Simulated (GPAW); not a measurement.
# Deformation density of KCl

KCl, cubic, space group Pm3̄m (No. 221), with a = 3.819 Å. The map shows the electron density less that of free, spherical, neutral atoms set at the same places, in a plane through a K atom and its nearest Cl neighbour. It comes from a density by PBE in GPAW (a 450 eV cutoff and 5 × 5 × 5 k-points). The cell and the atoms were relaxed with PBE first. Orange marks more electrons than in the free atoms, purple fewer; grey discs hide the 0.65 Å about each nucleus in or near the plane.

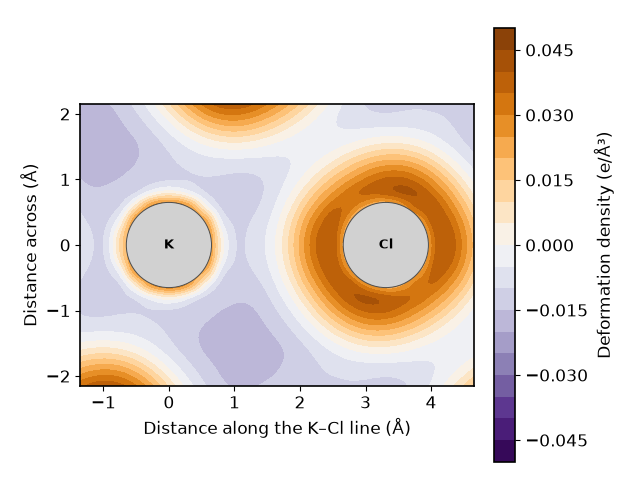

K and Cl are 3.31 Å apart. Along the line between them the deformation density peaks 0.89 Å from Cl, at 0.045 e/Å³; halfway it is 0.001 e/Å³. Hardly any density gathers halfway, as is usual where the bonding is mostly ionic. Summed over the region nearest to each atom, the charges are Cl −0.28 e and K +0.28 e (positive: electrons lost). Charges counted in this way are much smaller than oxidation numbers. In the whole cell, more than half an ångström from the nuclei, the deformation density runs from −0.018 to 0.045 e/Å³. This is not the usual form of KCl, which has the space group Fm3̄m.

Values given without a source come from calculations.

The run (GPAW, SCF and density, PBE, KCl, 2 atoms, k-mesh 5×5×5, cutoff 450 eV) took 6.5 s on 4 MPI ranks of Arm Neoverse N1, shared host.
